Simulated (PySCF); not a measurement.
**NMR shielding calculation of C₃H₉PSi**

- system: C₃H₉PSi, SMILES C=C(C)[SiH2]P
- method: GIAO PBE0/pcSseg-1 NMR shielding, non-relativistic, gas phase (PySCF 2.14.0)

The geometry comes from this level: GFN2-xTB, MD frame at 800 fs, 600 K. It belongs to a series of runs on one base structure; here: MD frame at 800 fs, 600 K. Figures and captions count atoms from 1; the log counts them from 0 in places.

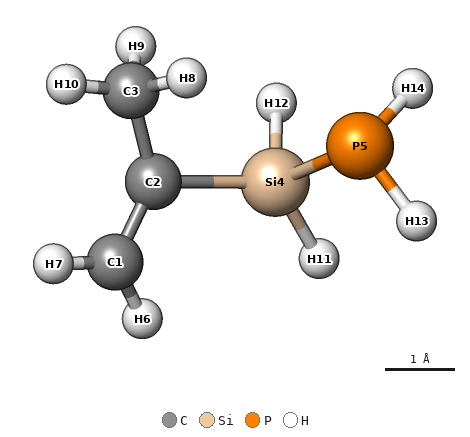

Fig. 1: The input geometry (ball-and-stick view, seen at a tilt; atoms are numbered from 1 in the order of the input).

### Input file
```
{"job": {"kind": "nmr", "xc": "PBE0", "basis": "pcSseg-1", "pop": false}, "charge": 0, "multiplicity": 1}
C     -0.968500    -1.460900     0.180600
C     -0.210700    -0.361300     0.038400
C     -0.438600     0.974200     0.623900
Si     1.661700    -0.585500    -0.479600
P      2.679400    -0.321200     1.391900
H     -0.576200    -2.302600    -0.510200
H     -1.940300    -1.382200     0.576700
H      0.268200     1.008400     1.444500
H     -0.150400     1.645700    -0.144400
H     -1.437700     1.176700     1.007500
H      2.278800    -1.741700    -1.309500
H      2.012200     0.610800    -1.487600
H      3.337900    -1.529800     1.454500
H      3.669100     0.437300     0.805600
```

The first line tells a small driver script what to run in PySCF; the rest is the geometry in Å.

Run on 1 CPU thread, shared host.

Launched with:
```bash
OMP_NUM_THREADS=1 python <driver script> task.json out
```

### The program's output
```
coarse grid: 12088 points
cycle   1  E = -750.0106454289  dE =  2.796e-01  |g| = 3.458e-01  |ddm| = 3.261e+00
cycle   2  E = -750.0038623296  dE =  6.783e-03  |g| = 3.805e-01  |ddm| = 7.176e-01
cycle   3  E = -750.0436697905  dE = -3.981e-02  |g| = 4.121e-02  |ddm| = 4.175e-01
cycle   4  E = -750.0439260043  dE = -2.562e-04  |g| = 2.887e-02  |ddm| = 5.928e-02
cycle   5  E = -750.0441203437  dE = -1.943e-04  |g| = 7.277e-03  |ddm| = 2.732e-02
cycle   6  E = -750.0441344778  dE = -1.413e-05  |g| = 2.119e-03  |ddm| = 9.998e-03
cycle   7  E = -750.0441355783  dE = -1.101e-06  |g| = 3.306e-04  |ddm| = 2.451e-03
final grid: 105824 points
cycle   8  E = -750.0738993402  dE = -2.177e-05  |g| = 5.894e-03  |ddm| = 2.327e-02
cycle   9  E = -750.0738959341  dE =  3.406e-06  |g| = 6.796e-03  |ddm| = 1.205e-02
cycle  10  E = -750.0739083641  dE = -1.243e-05  |g| = 9.272e-04  |ddm| = 6.948e-03
cycle  11  E = -750.0739085633  dE = -1.992e-07  |g| = 2.560e-04  |ddm| = 9.397e-04
cycle  12  E = -750.0739085794  dE = -1.603e-08  |g| = 5.951e-05  |ddm| = 2.567e-04
cycle  13  E = -750.0739085803  dE = -8.890e-10  |g| = 1.511e-05  |ddm| = 7.969e-05
```

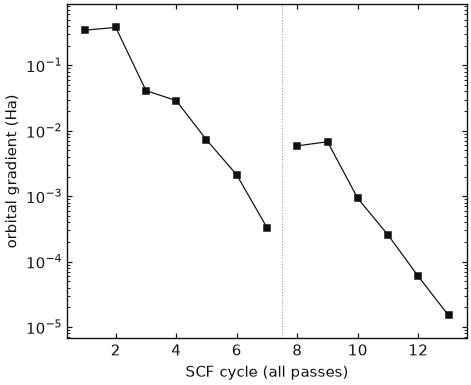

Fig. 2: Convergence of the self-consistent field: orbital gradient against the SCF cycle. The dotted line marks the change from a coarse to the final integration grid. The first 7 cycles use a coarse grid, the final grid takes over at cycle 8, and the field converges after 13 cycles in all.

```
converged SCF energy = -750.0739085803

GIAO shielding tensors (ppm)
atom      isotropic    diamagn.    paramagn.     s11        s22        s33       span
  0 C       50.632     254.670    -204.039    -67.521     78.101    141.316    208.838
  1 C       11.062     263.648    -252.586   -112.831     -4.667    150.684    263.515
  2 C      165.122     249.451     -84.329    154.621    158.578    182.168     27.547
  3 Si     392.224     880.720    -488.496    336.949    379.150    460.575    123.626
  4 P      621.867     968.025    -346.158    571.996    635.526    658.077     86.081
  5 H       24.426      29.021      -4.595     21.018     21.514     30.747      9.730
  6 H       25.737      32.227      -6.490     21.275     25.588     30.347      9.072
  7 H       28.920      30.373      -1.453     23.017     30.028     33.714     10.697
  8 H       30.345      31.712      -1.367     25.815     30.237     34.981      9.166
  9 H       29.704      30.572      -0.868     26.287     27.516     35.309      9.023
 10 H       25.343      28.330      -2.987     21.852     23.916     30.262      8.410
 11 H       25.741      28.550      -2.809     22.975     24.218     30.031      7.056
 12 H       30.270      29.427       0.843     24.867     27.076     38.866     13.999
 13 H       30.055      29.149       0.907     24.020     27.735     38.411     14.392
```

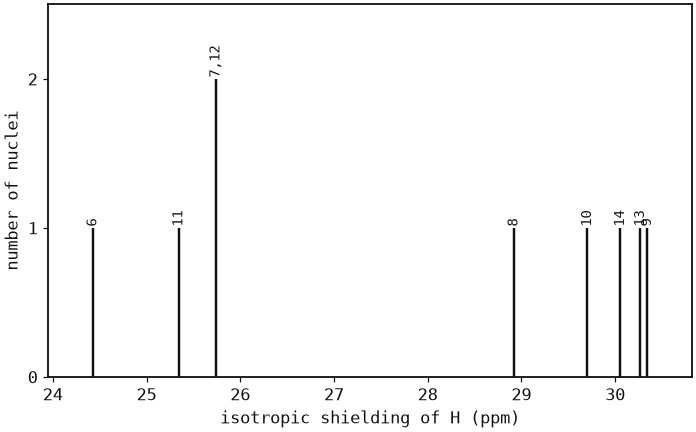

Fig. 3: Isotropic shieldings of the hydrogen nuclei in this fixed geometry, labelled by atom number; shielding grows to the right, so chemical shift grows to the left. The least shielded is H6 (24.4 ppm), the most shielded H9 (30.3 ppm).

### Key numbers

| quantity | value |
| --- | --- |
| outcome | converged |
| total energy | −750.073909 hartree |
| HOMO | −7.32 eV |
| LUMO | −0.24 eV |
| dipole moment | 0.28 D |
| isotropic shielding, C | 11.1 to 165.1 ppm |
| isotropic shielding, Si | 392.2 ppm |
| isotropic shielding, P | 621.9 ppm |
| isotropic shielding, H | 24.4 to 30.3 ppm |
| wall time | 30 s |
| peak memory | 0.73 GiB |

Hardware used: one thread of Intel Xeon at 2.5 GHz. The machine was shared with other jobs.
